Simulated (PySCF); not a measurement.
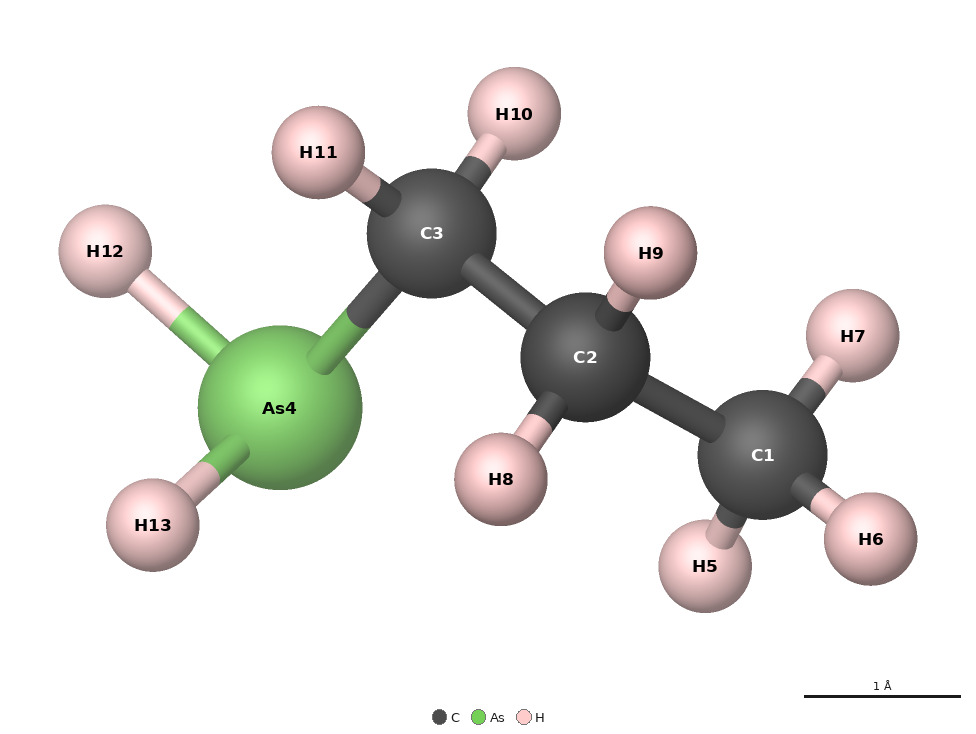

The computed structure is the end point of a PBE0-D3(BJ)/def2-SVP optimisation. No frequency run is at hand to confirm it as a minimum.

Give these bond angles: C1–C2–C3, C1–C2–H8, C1–C2–H9, C2–C1–H5, C2–C1–H6, C2–C3–H10, C2–C3–H11, C3–C2–H8, C3–C2–H9, C3–As4–H12, As4–C3–H10, As4–C3–H11.

```tsv
angle	degrees
C1–C2–C3	114.4
C1–C2–H8	109.7
C1–C2–H9	109.2
C2–C1–H5	111.8
C2–C1–H6	111.3
C2–C3–H10	110.2
C2–C3–H11	110.8
C3–C2–H8	109.4
C3–C2–H9	108.4
C3–As4–H12	95.2
As4–C3–H10	106.1
As4–C3–H11	109.2
```

The PBE0-D3(BJ)/def2-SVP geometry optimisation behind this (13 atoms in its input) took 20 s of wall time on one thread of Arm Neoverse V2, with a peak memory of 0.51 GiB. The host was shared with other jobs, which can slow a run.
